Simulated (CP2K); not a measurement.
# PM3 run of AlCNClOF (SMILES O=C=[N][Al]([F])[Cl])

What is the vertical singlet–triplet gap of AlCNClOF at PM3? 

The results are computed with CP2K 2026.2.

13 further runs of the same task are left out: 10 that didn't finish, 3 set aside as unsound or not needed.

## (1) The structure to begin with

The species is AlCNClOF (6 atoms), meant as a singlet with charge 0. As SMILES, `O=C=[N][Al]([F])[Cl]`. The coordinates come from a PBE0-D4/def2-TZVP relaxation. This is one conformer, not always the lowest.

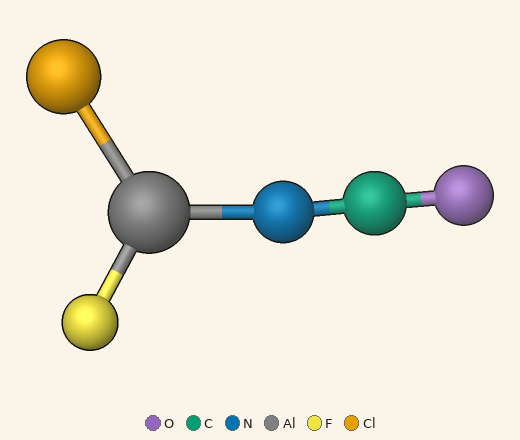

Viewed from a chosen angle; oxygen purple, carbon teal, nitrogen blue, aluminium grey, fluorine yellow, chlorine amber.

## (2) The energy at PM3

Input file molecule.inp:

```
&GLOBAL
   PROJECT molecule
   RUN_TYPE ENERGY
   PRINT_LEVEL MEDIUM
&END GLOBAL

&FORCE_EVAL
   METHOD Quickstep
   &DFT
      &QS
         METHOD PM3
         EPS_DEFAULT 1.0E-10
         &SE
            &COULOMB
               CUTOFF [angstrom] 50
               RC_RANGE [angstrom] 0
            &END COULOMB
            &EXCHANGE
               CUTOFF [angstrom] 50
               RC_RANGE [angstrom] 0
            &END EXCHANGE
         &END SE
      &END QS
      &POISSON
         PERIODIC NONE
         POISSON_SOLVER ANALYTIC
      &END POISSON
      &SCF
         SCF_GUESS ATOMIC
         EPS_SCF 1.0E-07
         MAX_SCF 100
         &DIAGONALIZATION
            ALGORITHM STANDARD
         &END DIAGONALIZATION
         &MIXING
            METHOD DIRECT_P_MIXING
            ALPHA 0.4
         &END MIXING
      &END SCF
      &PRINT
         &MOMENTS
            PERIODIC F
            REFERENCE COM
            MAX_MOMENT 1
         &END MOMENTS
         &MO ON
            ENERGIES T
            OCCUPATION_NUMBERS T
            NDIGITS 6
            &EACH
               QS_SCF 0
            &END EACH
            ADD_LAST NUMERIC
         &END MO
         &HIRSHFELD OFF
         &END HIRSHFELD
      &END PRINT
   &END DFT
   &SUBSYS
      &CELL
         ABC 11.1 11.2 12.1
         PERIODIC NONE
      &END CELL
      &COORD
         O      3.997400     4.976100     8.080850
         C      4.688900     5.032700     7.148550
         N      5.402000     5.081100     6.188750
         Al     6.418200     5.310500     4.793550
         F      7.102600     4.009200     4.084550
         Cl     6.773400     7.190800     4.019150
      &END COORD
   &END SUBSYS
&END FORCE_EVAL
```

The run is started by

```console
OMP_NUM_THREADS=1 cp2k.psmp molecule.inp > molecule.out
```

Log:

```text
CP2K| version string:                                       CP2K version 2026.2
[...]
 GLOBAL| Method name                                                        CP2K
[...]
 GLOBAL| Run type                                                         ENERGY
[...]
                             - Atoms:                                          6
[...]
                             - Spherical basis functions:                     24
[...]
 Number of electrons:                                                         32
[...]
     1 P_Mix/Diag. 0.40E+00    0.0     0.77423490       -45.3831972713 -4.54E+01
[...]
    24 DIIS/Diag.  0.48E-07    0.0     0.00000009       -50.9198830285  1.42E-14
  *** SCF run converged in    24 steps ***
  Core-core repulsion energy [eV]:                           1936.35850013160780
  Core Hamiltonian energy [eV]:                             -2279.72077674116781
  Two-electron integral energy [eV]:                        -2084.47641281808137
  Electronic energy [eV]:                                   -3321.95898315020804
  Total energy [eV]:                                        -1385.60048301860047
  Atomic reference energy [eV]:                              1378.17942157628022
  Heat of formation [kcal/mol]:                              -171.13375591298478
[...]
 SE_DIPOLE| Moment [Debye]          0.00572491       0.85523356      -0.14666870
 SE_DIPOLE| Derivative [a.u.]       0.00000000       0.00000000       0.00000000
 ENERGY| Total FORCE_EVAL ( QS ) energy [hartree]            -50.919883028468419
[...]
```

Run time: 0.22 s. Hardware: 1 thread of Arm Neoverse V2, shared host.

## (3) The triplet

Input file calc.inp:

```
&GLOBAL
  PROJECT calc
  RUN_TYPE ENERGY
  PRINT_LEVEL MEDIUM
&END GLOBAL

&FORCE_EVAL
  METHOD Quickstep
  &DFT
    MULTIPLICITY 3
    UKS T
    &QS
      METHOD PM3
      EPS_DEFAULT 1.0E-10
      &SE
        &COULOMB
          CUTOFF [angstrom] 50
          RC_RANGE [angstrom] 0
        &END COULOMB
        &EXCHANGE
          CUTOFF [angstrom] 50
          RC_RANGE [angstrom] 0
        &END EXCHANGE
      &END SE
    &END QS
    &POISSON
      PERIODIC NONE
      POISSON_SOLVER ANALYTIC
    &END POISSON
    &SCF
      SCF_GUESS ATOMIC
      EPS_SCF 1.0E-07
      MAX_SCF 100
      &DIAGONALIZATION
        ALGORITHM STANDARD
      &END DIAGONALIZATION
      &MIXING
        METHOD DIRECT_P_MIXING
        ALPHA 0.4
      &END MIXING
    &END SCF
    &PRINT
      &MOMENTS
        PERIODIC F
        REFERENCE COM
        MAX_MOMENT 1
      &END MOMENTS
      &MO ON
        ENERGIES T
        OCCUPATION_NUMBERS T
        NDIGITS 6
        &EACH
          QS_SCF 0
        &END EACH
        ADD_LAST NUMERIC
      &END MO
      &HIRSHFELD OFF
      &END HIRSHFELD
    &END PRINT
  &END DFT
  &SUBSYS
    &CELL
      ABC 11.1 11.2 12.1
      PERIODIC NONE
    &END CELL
    &COORD
      O      3.997400     4.976100     8.080850
      C      4.688900     5.032700     7.148550
      N      5.402000     5.081100     6.188750
      Al     6.418200     5.310500     4.793550
      F      7.102600     4.009200     4.084550
      Cl     6.773400     7.190800     4.019150
    &END COORD
  &END SUBSYS
&END FORCE_EVAL
```

The run is started by

```console
OMP_NUM_THREADS=1 cp2k.psmp calc.inp > calc.out
```

Log:

```text
CP2K| version string:                                       CP2K version 2026.2
[...]
 GLOBAL| Method name                                                        CP2K
[...]
 GLOBAL| Run type                                                         ENERGY
[...]
                             - Atoms:                                          6
[...]
                             - Spherical basis functions:                     24
[...]
 Number of electrons:                                                         17
[...]
     1 P_Mix/Diag. 0.40E+00    0.0     0.54226371       -45.3831972713 -4.54E+01
[...]
    94 DIIS/Diag.  0.56E-07    0.0     0.00000010       -50.8000215141 -1.14E-13
  *** SCF run converged in    94 steps ***
  Core-core repulsion energy [eV]:                           1936.35850013160780
  Core Hamiltonian energy [eV]:                             -2265.60804769682272
  Two-electron integral energy [eV]:                        -2106.17867555325256
  Electronic energy [eV]:                                   -3318.69738547344878
  Total energy [eV]:                                        -1382.33888534184143
  Atomic reference energy [eV]:                              1378.17942157628022
  Heat of formation [kcal/mol]:                               -95.91952072046125
[...]
 SE_DIPOLE| Moment [Debye]          2.39486082       1.66053216      -3.46700902
 SE_DIPOLE| Derivative [a.u.]       0.00000000       0.00000000       0.00000000
 ENERGY| Total FORCE_EVAL ( QS ) energy [hartree]            -50.800021514112792
[...]
```

Run time: 0.34 s. Hardware: 1 thread of Arm Neoverse V2, shared host.

## (4) Results

At PM3:

| quantity | value |
| --- | --- |
| singlet: total energy | -50.91988 Eh |
| singlet: dipole moment | 0.87 D |
| singlet: HOMO energy | -10.64 eV |
| singlet: heat of formation | -171.1 kcal/mol |
| triplet: total energy | -50.80002 Eh |
| triplet: dipole moment | 4.53 D |
| triplet: HOMO energy (highest over α and β) | -7.42 eV |
| triplet: heat of formation | -95.9 kcal/mol |
| vertical energy of the triplet above the singlet | 3.262 eV |

**Reading.** At this shape the triplet lies 3.26 eV (75 kcal/mol) above the singlet.
